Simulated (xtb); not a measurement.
# Energy and gradient calculation, with input and output: CuAsH₄O

- system: CuAsH₄O (Cu(AsH3)(OH)), SMILES [OH][Cu]<-[AsH3]
- method: GFN0-xTB (xtb 6.7.1)

The geometry comes from this level: GFN2-xTB.

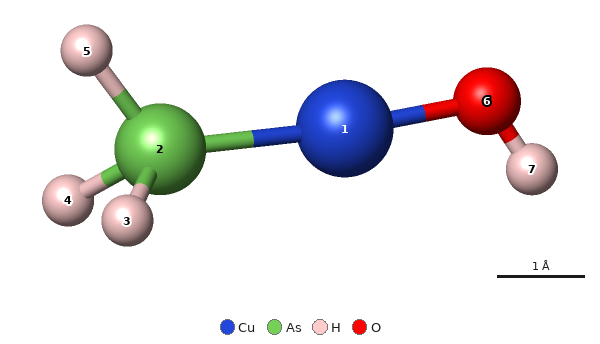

The input geometry (ball-and-stick view, seen at a tilt; atoms are numbered from 1 in the order of the input). Sticks mark near contacts. Bond lengths as drawn: As–Cu 2.24 Å, As–H 1.48 Å, Cu–O 1.74 Å and H–O 0.96 Å.

### Input file (coord)
```
$coord angs
    -0.0314200     0.0559500    -1.0663000  Cu
    -0.0676700     0.0845100     1.1746700  As
     1.1661200    -0.0234100     1.9934200  H
    -0.7910300    -0.9195000     1.9952000  H
    -0.5879000     1.2266300     1.9609300  H
    -0.0584600     0.1529500    -2.8074200  O
     0.3703700    -0.5771300    -3.2504900  H
$end
```

Run on 1 thread of Intel Xeon (Granite Rapids), 16 GiB of memory available, shared host.

Run as:
```bash
xtb coord --json --gfn 0 --grad > xtb.out 2> xtb.err
```

### What the program printed
```
* xtb version 6.7.1
   ID    Z sym.   atoms
    1   29 Cu     1
    2   33 As     2
    3    1 H      3-5, 7
    4    8 O      6

           -------------------------------------------------
          |                Calculation Setup                |
           -------------------------------------------------

          program call               : xtb coord --json --gfn 0 --grad
          coordinate file            : coord
          omp threads                :                     1

           -------------------------------------------------
          |                 G F N 0 - x T B                 |
           -------------------------------------------------

      * Hamiltonian:
        H0-scaling (s, p, d)           2.000000    2.486800    2.270000
        zeta-weighting                 1.000000
      * Dispersion:
        s8                             2.850000
        a1                             0.800000
        a2                             4.600000
        s9                             0.000000
      * Repulsion:
        kExp                           1.500000
        rExp                           1.000000
      * Coulomb:
        alpha                          0.000000
        third order                    atomic
        anisotropic                    false
      * Polar bond correction:
        rad-shift                      0.053700
        strength                      -0.012900
        en-exp                         3.484700
        en-scale                       0.509700

          ...................................................
          :                      SETUP                      :
          :.................................................:
          :  # basis functions                  32          :
          :  # atomic orbitals                  30          :
          :  # shells                           16          :
          :  # electrons                        26          :
          :  electronic temp.          300.0000000     K    :
          :  accuracy                    1.0000000          :
          :  -> integral cutoff          0.2500000E+02      :
          :  -> integral neglect         0.1000000E-07      :
          ...................................................
  Checking positiv definite overlap ...  done.

         #    Occupation            Energy/Eh            Energy/eV
      -------------------------------------------------------------
         1        2.0000           -0.6849719             -18.6390
       ...           ...                  ...                  ...
         7        2.0000           -0.4496973             -12.2369
         8        2.0000           -0.4487220             -12.2103
         9        2.0000           -0.4157197             -11.3123
        10        2.0000           -0.4157088             -11.3120
        11        2.0000           -0.4100332             -11.1576
        12        2.0000           -0.3961944             -10.7810
        13        2.0000           -0.3907709             -10.6334 (HOMO)
        14                         -0.2173073              -5.9132 (LUMO)
        15                         -0.2166660              -5.8958
        16                         -0.1765245              -4.8035
        17                         -0.1077063              -2.9308
        18                         -0.1028532              -2.7988
       ...                                ...                  ...
        30                          1.7027640              46.3346
      -------------------------------------------------------------
                  HL-Gap            0.1734637 Eh            4.7202 eV
             Fermi-level            0.0000000 Eh            0.0000 eV

 EHT (total)                   0 d,  0 h,  0 min,  0.001 sec
 EHT setup                      ...        0 min,  0.000 sec (  3.577%)
 Coordination number            ...        0 min,  0.000 sec (  1.160%)
 EEQ model density              ...        0 min,  0.000 sec (  1.182%)
 D4 Dispersion                  ...        0 min,  0.000 sec (  4.762%)
 Integral evaluation            ...        0 min,  0.000 sec ( 29.363%)
 Cholesky factorization         ...        0 min,  0.000 sec (  0.962%)
 Zeroth order Hamiltonian       ...        0 min,  0.000 sec ( 10.638%)
 Gradient calculation           ...        0 min,  0.001 sec ( 45.239%)

         :::::::::::::::::::::::::::::::::::::::::::::::::::::
         ::                     SUMMARY                     ::
         :::::::::::::::::::::::::::::::::::::::::::::::::::::
         :: total energy             -12.496457031470 Eh    ::
         :: gradient norm              0.042823175987 Eh/a0 ::
         :: HOMO-LUMO gap              4.720186856496 eV    ::
         ::.................................................::
         :: H0 energy                -12.479568581816 Eh    ::
         :: repulsion energy           0.051369442288 Eh    ::
         :: electrostat energy        -0.067007017942 Eh    ::
         :: -> Gsolv                   0.000000000000 Eh    ::
         ::    -> Gsasa                0.000000000000 Eh    ::
         ::    -> Gshift               0.000000000000 Eh    ::
         :: dispersion energy         -0.001250873999 Eh    ::
         :: short-range corr.          0.000000000000 Eh    ::
         :: add. restraining           0.000000000000 Eh    ::
         :: total charge               0.000000000000 e     ::
         :::::::::::::::::::::::::::::::::::::::::::::::::::::

           -------------------------------------------------
          |                Property Printout                |
           -------------------------------------------------

    * Orbital Energies and Occupations

         #    Occupation            Energy/Eh            Energy/eV
      -------------------------------------------------------------
         1        2.0000           -0.6849719             -18.6390
         2        2.0000           -0.6385788             -17.3766
         3        2.0000           -0.5302368             -14.4285
         4        2.0000           -0.4950726             -13.4716
         5        2.0000           -0.4946474             -13.4600
         6        2.0000           -0.4694304             -12.7739
         7        2.0000           -0.4496973             -12.2369
         8        2.0000           -0.4487220             -12.2103
         9        2.0000           -0.4157197             -11.3123
        10        2.0000           -0.4157088             -11.3120
        11        2.0000           -0.4100332             -11.1576
        12        2.0000           -0.3961944             -10.7810
        13        2.0000           -0.3907709             -10.6334 (HOMO)
        14                         -0.2173073              -5.9132 (LUMO)
        15                         -0.2166660              -5.8958
        16                         -0.1765245              -4.8035
        17                         -0.1077063              -2.9308
        18                         -0.1028532              -2.7988
        19                         -0.1026267              -2.7926
        20                         -0.0682295              -1.8566
        21                         -0.0578729              -1.5748
        22                         -0.0552965              -1.5047
        23                          0.0549688               1.4958
        24                          0.0576338               1.5683
       ...                                ...                  ...
        30                          1.7027640              46.3346
      -------------------------------------------------------------
                  HL-Gap            0.1734637 Eh            4.7202 eV
             Fermi-level            0.0000000 Eh            0.0000 eV

     #   Z          covCN         q      C6AA      α(0)
     1  29 Cu       1.691     0.336   164.613    28.627
     2  33 As       3.851    -0.117   240.355    28.167
     3   1 H        0.973     0.033     2.531     2.486
     4   1 H        0.973     0.034     2.523     2.482
     5   1 H        0.973     0.038     2.471     2.457
     6   8 O        1.565    -0.640    26.029     6.897
     7   1 H        0.806     0.316     0.675     1.291

 Mol. C6AA /au·bohr⁶  :       1490.333826
 Mol. C8AA /au·bohr⁸  :      85341.139982
 Mol. α(0) /au        :         72.406706

Wiberg/Mayer (AO) data.
largest (>0.10) Wiberg bond orders for each atom

 ---------------------------------------------------------------------------
     #   Z sym  total        # sym  WBO       # sym  WBO       # sym  WBO
 ---------------------------------------------------------------------------
     1  29 Cu   1.495 --     6 O    0.756     2 As   0.600
     2  33 As   3.400 --     3 H    0.929     5 H    0.929     4 H    0.928
                             1 Cu   0.600
     3   1 H    0.971 --     2 As   0.929
     4   1 H    0.971 --     2 As   0.928
     5   1 H    0.972 --     2 As   0.929
     6   8 O    1.756 --     7 H    0.977     1 Cu   0.756
     7   1 H    0.993 --     6 O    0.977
 ---------------------------------------------------------------------------

Topologies differ in total number of bonds
Writing topology from bond orders to xtbtopo.mol

 dipole moment from electron density (au)
     X       Y       Z
   0.2648  -0.5272   2.3813  total (Debye):    6.236

           -------------------------------------------------
          | TOTAL ENERGY              -12.496457031470 Eh   |
          | GRADIENT NORM               0.042823175987 Eh/α |
          | HOMO-LUMO GAP               4.720186856496 eV   |
           -------------------------------------------------

------------------------------------------------------------------------
------------------------------------------------------------------------
 total:
 *  cpu-time:     0 d,  0 h,  0 min,  0.007 sec
 * ratio c/w:     1.000 speedup
 SCF:
 *  cpu-time:     0 d,  0 h,  0 min,  0.001 sec
 * ratio c/w:     1.000 speedup
```

### Standard error
```
normal termination of xtb
```

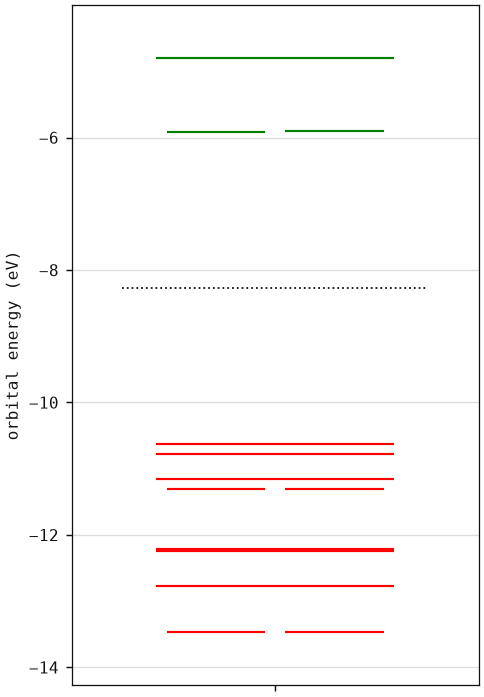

Orbital energies near the frontier; the dotted line parts filled from empty levels, and levels within 0.02 eV of each other stand side by side. Highest filled −10.63 eV, lowest empty −5.91 eV, 4.72 eV apart.

### Key numbers

| quantity | value |
| --- | --- |
| outcome | converged |
| electrons treated | 26 |
| total energy | −12.496457 hartree |
| dispersion energy | −0.001251 hartree |
| basis functions | 32 |
| largest force | 1.581 eV/Å |
| HOMO | −10.63 eV |
| LUMO | −5.91 eV |
| dipole moment | 6.24 D |
| peak memory | 0.068 GiB |
